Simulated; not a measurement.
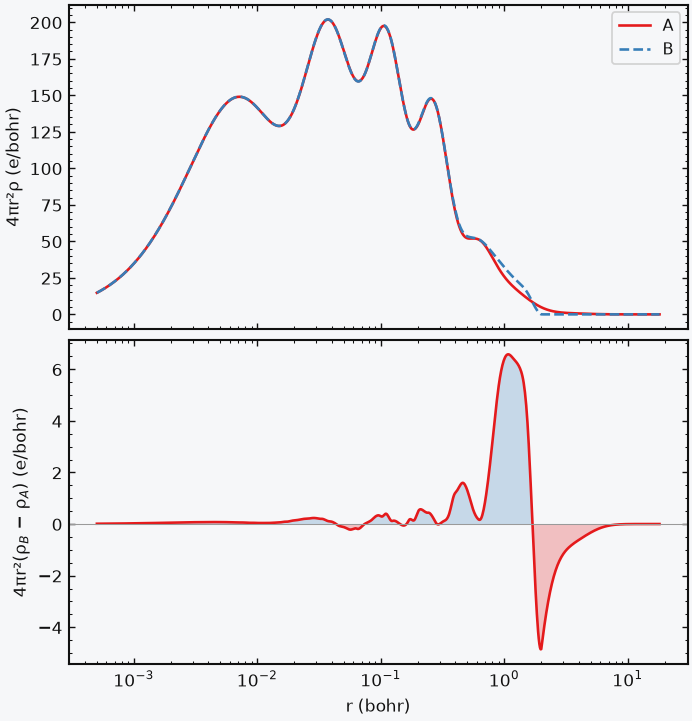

Atomic fermium (Fm) in [Rn] 5f12 7s2 (high spin) was computed in two surroundings: the free atom or ion; the hard spherical wall at 2 bohr. The calculation used the in-house radial solver at this level: scalar-relativistic Kohn-Sham, r2SCAN, spin-polarised, spherical densities, finite nucleus.

The plot shows both radial densities and the radial density of run B less that of run A; on the logarithmic r axis, areas aren't charges.

Assign A and B and describe the change of the density.

A is the free atom or ion; B is the hard spherical wall at 2 bohr. B holds 5.1 electrons more than A where the difference is positive (most at r = 1.1 bohr) and 5.1 electrons fewer where it is negative (most at r = 2.0 bohr), with no net change. The tighter surroundings push the outer density inwards. The energy of B less that of A is 658.1 eV.

Of two timed runs behind this, the shorter took 0.22 s of wall time and the longer 0.39 s, on one thread (processor not recorded).
